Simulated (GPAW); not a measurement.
# free-standing square Fe monolayer, spacing 3.024 A: which magnetic order is lowest, part 2 of 2

A self-consistent run ends on one state, which hangs on the start. Several orders of free-standing square Fe monolayer, spacing 3.024 A are started in GPAW and their energies compared.

GPAW 26.7.0; LDA; plane waves with GPAW's PAW setups, scalar-relativistic.

So far, largest spin moment in the augmentation sphere (μB): step 2 (start 1: ferro +) 3.11; step 3 (start 2: antiferro q=(1/2,1/2,0) +-) 3.09.

## Step 4: Order 3, typed as antiferro q=(0,1/2,0) +-

Reversing part of the moments tests the sign of the couplings between them.

This order needs a doubled cell of 2 atoms. Its mesh is chosen so that both cells sample the same points.

The input, order3.py:

```python
import json
import numpy as np
from ase import Atoms
from ase.parallel import paropen, parprint
from gpaw import GPAW

atoms = Atoms(['Fe', 'Fe'],
    cell=[[3.024, 0.0, 0.0],
         [0.0, 6.048, 0.0],
         [0.0, 0.0, 14.0]],
    scaled_positions=[[0.0, 0.0, 0.5],
         [0.0, 0.5, 0.5]],
    pbc=True,
    magmoms=[2.8, -2.8])
atoms.calc = GPAW(mode={'name': 'pw', 'ecut': 550},
    xc='LDA',
    kpts={'size': (10, 5, 1), 'gamma': True},
    occupations={'name': 'fermi-dirac', 'width': 0.05},
    convergence={'density': 0.0001, 'energy': 1e-05},
    maxiter=200,
    symmetry={'tolerance': 1e-4},
    txt='order3.txt')
e = atoms.get_potential_energy(force_consistent=True)
res = {'free_energy': e, 'energy_sigma0': atoms.get_potential_energy(), 'fermi_energy': atoms.calc.get_fermi_level()}
res['moments'] = atoms.get_magnetic_moments().tolist()
res['total'] = atoms.get_magnetic_moment()
parprint('site moments (muB):', np.round(res['moments'], 3))
parprint(f"total moment: {res['total']:.3f} muB")
parprint(f'free energy: {e:.6f} eV')
atoms.calc.write('order3.gpw')
with paropen('results.json', 'w') as f:
    json.dump(res, f)
```

Command:

```console
$ OMP_NUM_THREADS=1 python3 order3.py > order3.log
```

The log of the run:

```text
site moments (muB): [ 3.103 -3.103]
total moment: -0.000 muB
free energy: -11.905053 eV

--- order3.txt ---
Input parameters:
  mode=PW(ecut=550),
  convergence={'density': 0.0001, 'energy': 1e-05},
  kpts=MonkhorstPack(size=(10, 5, 1), gamma=True),
  maxiter=200,
  occupations=Occupations(name='fermi-dirac', width=0.05),
  symmetry=Symmetry(tolerance=0.0001),
  xc=XC(name='LDA')

Diagonalizing LCAO Hamiltonian
[...]
|          3 |        -5.637 |     1.000 |        -5.637 |     1.000 |
|          4 |        -5.078 |     1.000 |        -5.078 |     1.000 |
[...]
|         10 |        -2.098 |     0.000 |        -2.098 |     0.000 |
|         11 |        -1.968 |     0.000 |        -1.968 |     0.000 |
|         12 |        -1.955 |     0.000 |        -1.955 |     0.000 |
|         13 |        -1.015 |     0.000 |        -1.015 |     0.000 |

No gap
No difference between direct/indirect transitions


[key lines of the parts left out:]
Free energy:     -11.905053
Converged in 23 steps
dipole moment: (-14.659380, -14.659410, -0.000140)  # |e|*Ang
Fermi level: -2.781
```

Run time: 51 s. Hardware: 1 MPI rank of AMD EPYC 9R45, shared host; peak memory 0.33 GiB.

Spin moment in the augmentation sphere by atom:

```csv
atom,spin moment in the augmentation sphere (μB)
Fe1,3.10
Fe2,-3.10
```

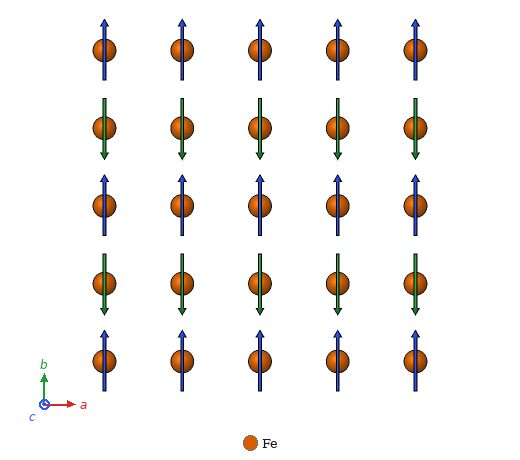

Spin moment in the augmentation sphere as arrows, the longest 3.10 μB. Up and down stand for the sign. Arrows give size and sign along the axis of quantisation, drawn up and down the page. The two directions have two colours. 4×2×1 cells are drawn. Some periodic images of atoms are drawn too.

This step gave:

| Quantity | Value |
| --- | --- |
| magnetization | 0 μB |
| final state | antiferromagnetic |

It lies 154 meV a seeded atom over the first start, and its largest moment is 3.10 μB against 3.11 μB.

## Step 5: Order 4, typed as no spin polarisation

This run holds no moments, which gives a state to set the others against.

The input, nospin.py:

```python
import json
import numpy as np
from ase import Atoms
from ase.parallel import paropen, parprint
from gpaw import GPAW

atoms = Atoms(['Fe'],
    cell=[[3.024, 0.0, 0.0],
         [0.0, 3.024, 0.0],
         [0.0, 0.0, 14.0]],
    scaled_positions=[[0.0, 0.0, 0.5]],
    pbc=True)
atoms.calc = GPAW(mode={'name': 'pw', 'ecut': 550},
    xc='LDA',
    kpts={'size': (10, 10, 1), 'gamma': True},
    occupations={'name': 'fermi-dirac', 'width': 0.05},
    convergence={'density': 0.0001, 'energy': 1e-05},
    maxiter=200,
    symmetry={'tolerance': 1e-4},
    txt='nospin.txt')
e = atoms.get_potential_energy(force_consistent=True)
res = {'free_energy': e, 'energy_sigma0': atoms.get_potential_energy(), 'fermi_energy': atoms.calc.get_fermi_level()}
parprint(f'free energy: {e:.6f} eV')
atoms.calc.write('nospin.gpw')
with paropen('results.json', 'w') as f:
    json.dump(res, f)
```

Command:

```console
$ OMP_NUM_THREADS=1 python3 nospin.py > nospin.log
```

The log of the run:

```text
free energy: -4.516954 eV

--- nospin.txt ---
Input parameters:
  mode=PW(ecut=550),
  convergence={'density': 0.0001, 'energy': 1e-05},
  kpts=MonkhorstPack(size=(10, 10, 1), gamma=True),
  maxiter=200,
  occupations=Occupations(name='fermi-dirac', width=0.05),
  symmetry=Symmetry(tolerance=0.0001),
  xc=XC(name='LDA')

Diagonalizing LCAO Hamiltonian
Converting LCAO to pw mode
   .------.
  /|      |
 * |      |
[...]
|------------|---------------|-----------|
|          0 |        -6.730 |     2.000 |
|          1 |        -4.677 |     2.000 |
|          2 |        -4.002 |     1.998 |
|          3 |        -3.484 |     0.073 |
|          4 |        -3.484 |     0.073 |
|          5 |        -3.351 |     0.005 |
|          6 |        -1.923 |     0.000 |
|          7 |         1.048 |     0.000 |
|          8 |         2.241 |     0.000 |

No gap
No difference between direct/indirect transitions


[key lines of the parts left out:]
Free energy:      -4.516954
Converged in 17 steps
dipole moment: (-7.291124, -7.291124, -0.000070)  # |e|*Ang
Fermi level: -3.647
```

Elapsed: 9.5 s, on 1 MPI rank; peak memory 0.18 GiB.

This step gave:

| Quantity | Value |
| --- | --- |
| final state | non-magnetic (no spin polarisation) |

It lies 1590 meV a seeded atom over the first start.

## Step 6: The states side by side

These are free energies at a smearing of 0.05 eV, so its entropy term is in the differences. They are divided by the number of seeded atoms, so that cells of unlike size compare. Wavevectors q in the names are fractions of the reciprocal vectors of the first run's cell.

Orders:

```csv
start,final state,typed order kept,energy over the lowest (meV a seeded atom),largest site moment (μB),net moment (μB a primitive cell),mesh matched,CPU time (s)
ferro +,ferromagnetic,yes,0,3.112,3.379,yes,17.86
"antiferro q=(1/2,1/2,0) +-",antiferromagnetic,yes,242.9,3.09,0,yes,96.94
"antiferro q=(0,1/2,0) +-",antiferromagnetic,yes,154.2,3.103,0,yes,50.94
no spin polarisation,non-magnetic,-,1590,0,0,yes,9.36
```

## Step 7: Outcome

- lowest state found: ferromagnetic (typed ferro +)
- largest site moment: 3.11 μB
- next state: antiferromagnetic, 154 meV a seeded atom higher
- energy gained by spin polarisation: 1590 meV a seeded atom

What this shows: The lowest state found is ferromagnetic, reached from the start ferro +, with moments up to 3.11 μB. The next state costs 154 meV a seeded atom. Only 4 starts are shown; other collinear patterns, canted and longer-period orders are not.

[Logs and program files are shortened in this print: banners, set-up blocks, solver, clock and traceback lines can be left out without a mark of their own.]

[Logs are printed without paths, hosts, clocks, repeated set-up lines and the standing remarks that a program may print on its own settings, such as how far it seeks lower states.]

[Hosts, paths, dates, database ids (printed as entryN), source tags and the programs' standing remarks are cut or masked in the printed files.]

[Where a cell is said to come from a database of computed structures, the database is the Materials Project.]
